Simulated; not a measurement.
# GaN (P6_3mc): the dielectric response by several routes

Wanted: ε∞ of GaN (P6_3mc) from perturbation theory, a sum over states and the RPA step of G0W0, with cost.

Calculated with an electronic-structure code; linear response on PBE, plane waves, PAW.

The database entry behind the starting cell differs from later determinations by our own check (about 0.3 % short, ideal inner coordinate), so it need not match the best structure at ambient conditions.

## Step 1: The structure

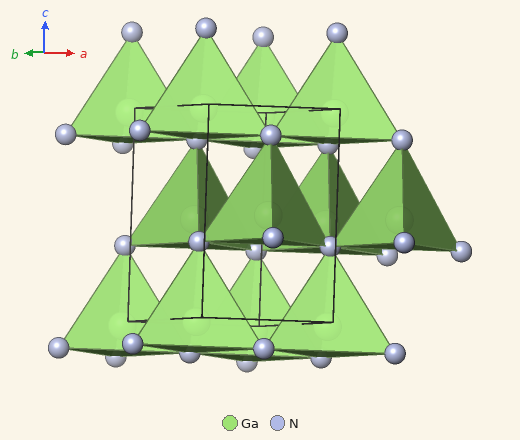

The cell as given, slightly off an axis (gallium green, nitrogen light blue). 2×2×1 cells are drawn. Some periodic images of atoms are drawn too.

Structure file:

```cif
data_structure
_symmetry_space_group_name_H-M 'P6_3mc'
_symmetry_Int_Tables_number 186
_cell_length_a 3.1800
_cell_length_b 3.1800
_cell_length_c 5.1660
_cell_angle_alpha 90.000
_cell_angle_beta 90.000
_cell_angle_gamma 120.000
_cell_volume 45.24
loop_
_atom_site_label
_atom_site_type_symbol
_atom_site_symmetry_multiplicity
_atom_site_Wyckoff_symbol
_atom_site_fract_x
_atom_site_fract_y
_atom_site_fract_z
_atom_site_occupancy
Ga1 Ga 2 b 0.33333 0.66667 0.00000 1
N1 N 2 b 0.33333 0.66667 0.37500 1
```

The cell and positions come from the Crystallography Open Database and are kept as given unless a step says otherwise. The default PAW set here is soft_2. Its files were made with PBE.

## Step 2: Response to a homogeneous field

ε∞ sets how strongly the crystal screens. Perturbation theory gives it with local fields and without a sum over empty bands.

This step: dielectric response by perturbation theory, PBE, plane waves, PAW.

input.yaml

```yaml
crystal:
  lattice:
    - [3.18, 0.0, 0.0]
    - [-1.59, 2.753960784, 0.0]
    - [0.0, 0.0, 5.166]
  atoms:
    - { symbol: Ga, position: [0.3333333333, 0.6666666667, 0.0] }
    - { symbol: Ga, position: [0.6666666667, 0.3333333333, 0.5] }
    - { symbol: "N", position: [0.3333333333, 0.6666666667, 0.375] }
    - { symbol: "N", position: [0.6666666667, 0.3333333333, 0.875] }
kpoints:
  mp_grid: { grid: [9, 9, 4] }
hamiltonian:
  xc: pbe
scf:
  occupations: { method: fixed }
dielectric: {}
```

Launch:

```
$ dft run input.yaml --threads 3 --pin off --max-ram 92160MiB --backend cuda --events-out ev --progress --plain --runs-dir out --devices 1 --max-vram 13GiB  # rebuilt from the run's record
```

Numbers of over 12 decimals in the logs are rounded to 6 here.

Log:

```text
GPUs: using 1 of 1 available (devices: 1).
Engine: dft, x86_64-unknown-linux-gnu
Pseudopotentials: kind: paw
Pseudopotential: Ga, paw, valence charge 13, recommended cutoff 420 eV (normal), Ga.paw
Pseudopotential: N, paw, valence charge 5, recommended cutoff 420 eV (normal), N.paw
Functional definition: PBE
  parameter kappa = 0.804
  parameter beta = 0.066725
  exchange = pbe_x(kappa = kappa, mu = beta*pi^2/3)
  correlation = pbe_c(beta = beta)
device memory: the entry about to start is reckoned to put 1.9 GiB on a device that reports 36.6 GiB free (of which the cap on the GPU budget leaves the run 13.0 GiB)
GPU FFT provider: cuFFT
GPU libraries: cuBLAS 13.8.2, cuFFT 12.4.0, cuSOLVER 12.3.4
Crystal: 4 atoms, lattice volume = 45.242 Å³
Basis set: ecut = 420 eV, 881 PW (Γ), exchange–correlation on 48×48×72 points (8 copies of the dense FFT grid, shifted against one another)
Bands: 22, of which v1, the nominal top of the filled ones, is band 18 counted from 1 (17 counted from 0)
Symmetry: 12 space group operations
k-points: 95 of 324 (irreducible under 2 space group operations, time reversal used)
Non-local potential: Ga, projectors of the file, l = 0: 2, l = 1: 2, l = 2: 3, l = 3: 1
Non-local potential: N, projectors of the file, l = 0: 2, l = 1: 2, l = 2: 1
PAW form: soft (Blöchl's): semilocal exchange-correlation on the pseudo side does not see the compensation charge
PAW one-centre angular grid: Ga, 590 points (default); XC on 64 Gauss nodes
PAW one-centre angular grid: N, 110 points (default); XC on 64 Gauss nodes
Initial density: superposition of atomic densities (neutral atoms: chi_scale 0, normalization atom), corrected by the library's trained network
Initial wavefunctions: pseudopotential atomic-orbital guess
GPU buffer pool allocated for 20736 grid points (all kernels)
GPU transforms: local potential and band sums: pruned to the plane-wave sphere, on 24×24×36
Functional: x = pbe(κ = 0.804, μ = 0.219515), c = pbe(β = 0.066725)
SCF iter   1: F=—  HF=-8335.795218 eV  |F-HF|=—  |Δ(HF+E_count)|=         —  Δρ=8.45e-4  dr2=1.81e-4  ethr=1.77e-3  ⟨swp⟩=4.3  Hψ=7559  notcnv=0  defer=98
preconditioner: auto → Resta (q_TF=auto, 2.626 Å⁻¹)  ε∞=5.0  [insulator: Δε(μ)=1.958 eV  Ē_g=16.645 eV  n_scr=22 (ndim 8)  ℏωp=33.1 eV  f_vac=0.008  ε∞_Penn≈5.0]
SCF iter   2: F=—  HF=-8335.795833 eV  |F-HF|=—  |Δ(HF+E_count)|=   6.15e-4  Δρ=4.03e-4  dr2=2.57e-5  ethr=5.02e-7  ⟨swp⟩=2.1  Hψ=4764  notcnv=0  defer=188
SCF iter   3: F=—  HF=-8335.795951 eV  |F-HF|=—  |Δ(HF+E_count)|=   1.18e-4  Δρ=1.87e-4  dr2=6.69e-6  ethr=7.13e-8  ⟨swp⟩=2.0  Hψ=3765  notcnv=0  defer=51
SCF iter   4: F=—  HF=-8335.796078 eV  |F-HF|=—  |Δ(HF+E_count)|=   1.27e-4  Δρ=5.63e-5  dr2=9.69e-7  ethr=1.86e-8  ⟨swp⟩=2.0  Hψ=3772  notcnv=0
SCF iter   5: F=—  HF=-8335.796080 eV  |F-HF|=—  |Δ(HF+E_count)|=   2.74e-6  Δρ=1.81e-5  dr2=9.19e-8  ethr=2.69e-9  ⟨swp⟩=2.0  Hψ=3776  notcnv=0  defer=18
SCF iter   6: F=—  HF=-8335.796081 eV  |F-HF|=—  |Δ(HF+E_count)|=   2.43e-7  Δρ=4.45e-6  dr2=8.14e-9  ethr=2.55e-10  ⟨swp⟩=2.6  Hψ=3800  notcnv=0  defer=30
SCF iter   7: F=—  HF=-8335.796081 eV  |F-HF|=—  |Δ(HF+E_count)|=   4.41e-9  Δρ=1.63e-6  dr2=8.73e-10  ethr=2.26e-11  ⟨swp⟩=2.2  Hψ=3356  notcnv=0  defer=30
SCF iter   8: F=-8335.796081 eV  HF=-8335.796081 eV  |F-HF|=1.46e-11  |Δ(HF+E_count)|=  4.38e-10  Δρ=1.98e-7  dr2=1.80e-11  ethr=1.00e-12  ⟨swp⟩=3.7  Hψ=8360  notcnv=0
SCF 1 converged in 8 iterations: F = -8335.796081 eV  dr2 = 1.80e-11
  greatest PAW one-centre occupation: 0.995 electrons in one spin orbital (limit 2), on the Ga atom at site 1 (counted from 0), in its partial waves of l = 2
the response reads at least the filled bands of the reference SCF and the lowest empty band at each k-point, and that SCF's band table does not vouch for those bands. The notice of the band table in this run's record says why
device memory: the entry about to start is reckoned to put 0.3 GiB on a device that reports 35.1 GiB free (of which the cap on the GPU budget leaves the run 13.0 GiB)
NSCF: frozen V_eff on 1 k-points
device memory: the entry about to start is reckoned to put 0.3 GiB on a device that reports 36.5 GiB free (of which the cap on the GPU budget leaves the run 13.0 GiB)
NSCF: frozen V_eff on 1 k-points
device memory: the entry about to start is reckoned to put 0.3 GiB on a device that reports 36.5 GiB free (of which the cap on the GPU budget leaves the run 13.0 GiB)
NSCF: frozen V_eff on 1 k-points
device memory: the entry about to start is reckoned to put 0.3 GiB on a device that reports 36.5 GiB free (of which the cap on the GPU budget leaves the run 13.0 GiB)
NSCF: frozen V_eff on 1 k-points
device memory: the entry about to start is reckoned to put 0.1 GiB on a device that reports 36.5 GiB free (of which the cap on the GPU budget leaves the run 13.0 GiB)
device memory: the entry about to start is reckoned to put 1.0 GiB on a device that reports 36.6 GiB free (of which the cap on the GPU budget leaves the run 13.0 GiB)
DFPT response loops at Γ: preconditioner auto → Resta (q_TF=auto, 2.626 Å⁻¹)  ε∞=5.5 (no band partly filled); β = 1.00, the filter's whole step (`scf.mixing.beta` (0.50) is not read by the response loops at its default; to damp them type it under 1.00, their step now; it binds the ground state too); Broyden in place of MSR1
── the response to a field inside a basis, on 12×12×6 k-points: an SCF that follows is theirs, and a resumed run solves both again ──
device memory: the entry about to start is reckoned to put 0.2 GiB on a device that reports 34.7 GiB free (of which the cap on the GPU budget leaves the run 13.0 GiB)
GPU FFT provider: cuFFT
GPU libraries: cuBLAS 13.8.2, cuFFT 12.4.0, cuSOLVER 12.3.4
Bands: 19, of which v1, the nominal top of the filled ones, is band 18 counted from 1 (17 counted from 0)
k-points: 126 of 864 (irreducible under 4 space group operations, time reversal used)
Initial density: handed on by an earlier stage of this run
Initial wavefunctions: pseudopotential atomic-orbital guess (no wavefunctions were taken with the density)
GPU buffer pool allocated for 20736 grid points (all kernels)
GPU transforms: band sums: pruned to the plane-wave sphere, on 24×24×36
Eigensolver: Dense (126 Hₖ)
SCF iter   1: F=—  HF=-8335.795798 eV  |F-HF|=—  |Δ(HF+E_count)|=         —  Δρ=5.20e-4  dr2=2.95e-5  ethr=1.00e-1
preconditioner: auto → Resta (q_TF=auto, 2.626 Å⁻¹)  ε∞=5.9  [insulator: Δε(μ)=2.361 eV  Ē_g=14.914 eV  n_scr=22 (ndim 8)  ℏωp=33.1 eV  f_vac=0.009  ε∞_Penn≈5.9]
SCF iter   2: F=—  HF=-8335.795815 eV  |F-HF|=—  |Δ(HF+E_count)|=   1.70e-5  Δρ=3.59e-4  dr2=2.13e-5  ethr=8.19e-8
SCF iter   3: F=—  HF=-8335.795821 eV  |F-HF|=—  |Δ(HF+E_count)|=   6.19e-6  Δρ=6.63e-5  dr2=5.76e-7  ethr=5.91e-8
SCF iter   4: F=—  HF=-8335.795819 eV  |F-HF|=—  |Δ(HF+E_count)|=   2.26e-6  Δρ=1.29e-5  dr2=4.11e-8  ethr=1.60e-9
SCF iter   5: F=-8335.795819 eV  HF=-8335.795819 eV  |F-HF|=3.51e-9  |Δ(HF+E_count)|=   1.55e-7  Δρ=5.48e-6  dr2=9.06e-9  ethr=1.14e-10
SCF 1 converged in 5 iterations: F = -8335.795819 eV  dr2 = 9.06e-9
  greatest PAW one-centre occupation: 0.995 electrons in one spin orbital (limit 2), on the Ga atom at site 0 (counted from 0), in its partial waves of l = 2
device memory: the entry about to start is reckoned to put 0.1 GiB (of the 0.1 GiB reckoned in all, the device holds 0.1 GiB already) on a device that reports 30.1 GiB free (of which the cap on the GPU budget leaves the run 12.9 GiB)
device memory: the entry about to start is reckoned to put 1.7 GiB on a device that reports 30.1 GiB free (of which the cap on the GPU budget leaves the run 12.9 GiB)
DFPT response loops at Γ: preconditioner auto → Resta (q_TF=auto, 2.626 Å⁻¹)  ε∞=5.0 (no band partly filled); β = 1.00, the filter's whole step (`scf.mixing.beta` (0.50) is not read by the response loops at its default; to damp them type it under 1.00, their step now; it binds the ground state too); Broyden in place of MSR1
SCF converged after 8 iterations
Free energy (F): -8335.796081 eV
Harris-Foulkes:  -8335.796081 eV  (|F-HF|=1.46e-11)
Internal energy: -8335.796081 eV  (E = F + TS)
E sigma→0 (E₀):  -8335.796081 eV
Fermi energy:    9.851911 eV
--- Per-component energies (eV) ---
  E_band       = -5.325622
  E_kinetic    = 495.404044
  E_local      = -3888.974781  (includes V_loc(G=0)·N_el)
  E_nonlocal   = 948.894651
  E_hartree    = 1791.443418
  E_xc         = -257.979437
  E_vxc        = -268.793272  (∫ρ·V_xc dr)
  E_paw        = -4240.757302  (= ΣΔE_a)
  E_vpaw       = -874.743033  (= ΣTr[D̂ρ^β])
  E_aug_tail   = 0.000054  (compensation charges beyond the density's cutoff)
  E_ewald      = -3183.826728
  E_smearing   = -0.000000  (= −TS)
  E_closure    = -0.000000  (closes the sum)
  Σ components = -8335.796081   (vs F -8335.796081, Δ=0.00e0)
--- Band table (eV; the first three rows and the last of 95) ---
  k-point 0: bands = [... 14 lower, 8.7902, 9.7925, 9.8519, 9.8519, 11.8163, 14.1548, 19.1051, 19.7819]
  k-point 1: bands = [... 14 lower, 8.9382, 8.9382, 9.6894, 9.6894, 13.0043, 14.2601, 18.7157, 19.4885]
  k-point 2: bands = [... 14 lower, 9.3073, 9.3073, 9.3073, 9.3073, 14.1427, 14.1427, 18.3977, 18.3977]
  k-point 94: bands = [... 14 lower, 6.8890, 6.8890, 8.0758, 8.0758, 15.6398, 15.6398, 17.8808, 17.8808]
--- Dielectric response (ions clamped): 3 representative field directions + reference, inside a basis on a mesh of 864 k-points (Σ response iterations 18) ---
  ε∞ (high-frequency dielectric tensor):
        5.744188    -0.000000     0.000000
       -0.000000     5.744188    -0.000000
        0.000000    -0.000000     5.879965
  Born effective charges Z* (e; rows j = field, columns β = displacement):
    site 0:
         2.62112   -0.00000    0.00000
        -0.00000    2.62112   -0.00000
         0.00000   -0.00000    2.75181
    site 1:
         2.62112   -0.00000    0.00000
        -0.00000    2.62112    0.00000
         0.00000   -0.00000    2.75181
    site 2:
        -2.62112    0.00000   -0.00000
         0.00000   -2.62112    0.00000
        -0.00000    0.00000   -2.75181
    site 3:
        -2.62112    0.00000   -0.00000
        -0.00000   -2.62112    0.00000
        -0.00000    0.00000   -2.75181
  Z* charge neutrality: 2.571e-3 e pre-enforcement
  solved inside a basis spanned on kpoints, on 12×12×6 k-points, its susceptibility summed on 18×18×10: ε∞ is read to err by 1.8e-2, Z* by 2.4e-2 e (field_mesh: kpoints solves on kpoints); Z* is corrected for what the basis lacks
```

The job ended after 57 s (1 × NVIDIA H100 80GB HBM3 (shared by 6 runs) with 3 threads of AMD EPYC 7R13 (Zen 3), shared host; peak memory 1.9 GiB; 95 s of CPU time).

This step gave:

```
stated error of ε∞ : 0.018
```

One over ε∞ averages 0.17, somewhat under the quarter of exact exchange in PBE0.

High-frequency dielectric tensor:

```
5.74 0.00 0.00
0.00 5.74 0.00
0.00 0.00 5.88
```

Born effective charge (e), principal values of the symmetric part by kind of site:

```tsv
atom	atoms with these values	low	middle	high	mean
Ga1	2	2.62	2.62	2.75	2.66
N3	2	-2.75	-2.62	-2.62	-2.66
```

In full for Ga1:

```
2.62 0.00 0.00
0.00 2.62 0.00
0.00 0.00 2.75
```

## Step 3: Independent-particle spectrum

The independent-particle spectrum shows where the oscillator strength lies, before excitons and local fields.

This step: independent-particle optics on PBE, plane waves, PAW.

input.yaml, as its differences from that of step 2:

```diff
@@ -11,3 +11,3 @@
 kpoints:
-  mp_grid: { grid: [9, 9, 4] }
+  mp_grid: { grid: [12, 12, 4] }
 hamiltonian:
@@ -16,2 +16,4 @@
   occupations: { method: fixed }
-dielectric: {}
+  n_extra_bands: 31
+output:
+  optics: { e_range: [0, 25], de: 0.1, sigma: 0.2 }
```

Log:

```text
[...]
GPUs: using 1 of 1 available (devices: 1).
[...]
GPU FFT provider: cuFFT
GPU libraries: cuBLAS 13.8.2, cuFFT 12.4.0, cuSOLVER 12.3.4
Crystal: 4 atoms, lattice volume = 45.242 Å³
Basis set: ecut = 420 eV, 881 PW (Γ)
Bands: 49, of which v1, the nominal top of the filled ones, is band 18 counted from 1 (17 counted from 0)
Symmetry: 12 space group operations
[...]
k-points: 57 of 576 (time reversal used)
[...]
GPU buffer pool allocated for 20736 grid points (all kernels)
[...]
SCF iter   1: F=—  HF=-8335.795527 eV  |F-HF|=—  |Δ(HF+E_count)|=         —  Δρ=9.18e-4  dr2=2.49e-4  ethr=1.77e-3  ⟨swp⟩=4.6  Hψ=9462  notcnv=0  defer=1609
[...]
SCF iter   8: F=-8335.796292 eV  HF=-8335.796292 eV  |F-HF|=1.82e-12  |Δ(HF+E_count)|=  4.98e-10  Δρ=1.41e-7  dr2=7.04e-12  ethr=1.00e-12  ⟨swp⟩=9.9  Hψ=19379  notcnv=0
SCF 1 converged in 8 iterations: F = -8335.796292 eV  dr2 = 7.04e-12
[...]
Optics k sum: 0 of 57 k-points
Optics k sum: 3 of 57 k-points
[...]
Optics k sum: 57 of 57 k-points
[...]
SCF converged after 8 iterations
Free energy (F): -8335.796292 eV
[...]
Internal energy: -8335.796292 eV  (E = F + TS)
E sigma→0 (E₀):  -8335.796292 eV
Fermi energy:    9.851773 eV
[...]
--- Band table (eV; the first three rows and the last of 57) ---
  k-point 0: bands = [... 14 lower, 8.7900, 9.7924, 9.8518, 9.8518, 11.8162, 14.1547, 19.1050, 19.7819, ... 27 higher]
  k-point 1: bands = [... 14 lower, 8.9381, 8.9381, 9.6892, 9.6892, 13.0042, 14.2600, 18.7156, 19.4885, ... 27 higher]
  k-point 2: bands = [... 14 lower, 9.3072, 9.3072, 9.3072, 9.3072, 14.1426, 14.1426, 18.3977, 18.3977, ... 27 higher]
  k-point 56: bands = [... 14 lower, 5.6264, 5.6264, 8.3451, 8.3451, 16.3472, 16.3472, 17.1816, 17.1816, ... 27 higher]
```

Wall time 41 s (1 × NVIDIA H100 80GB HBM3 (shared by 6 runs) with 3 threads); peak memory 1.4 GiB; 99 s of CPU time.

Numbers from this step:

| Quantity | Value |
| --- | --- |
| ε∞ without local fields (xx, yy, zz) | 5.881, 5.881, 5.999 |
| electrons in the f-sum (xx, yy, zz) | 16.86, 16.86, 16.86 |
| bands in the explicit sum (the static value is completed to all bands) | 49 |

The sum gives ε∞ = 5.88 and 6.00 without local fields.

(Continued in part 2 of 2.)

[Paths, hosts, dates, memory and timing lines, banners, echoed tables and standing remarks are left out of the program output.]

[Logs are printed without paths, hosts, clocks, repeated set-up lines and the standing remarks that a program may print on its own settings, such as how far it seeks lower states.]

[Runs of the session that timed out or met a known fault of the program may be left out.]

[Cells called generated may have been cut or substituted from an entry of the Crystallography Open Database or the Materials Project.]

[Hosts, paths, dates, database ids (printed as entryN), source tags and the programs' standing remarks are cut or masked in the printed files.]
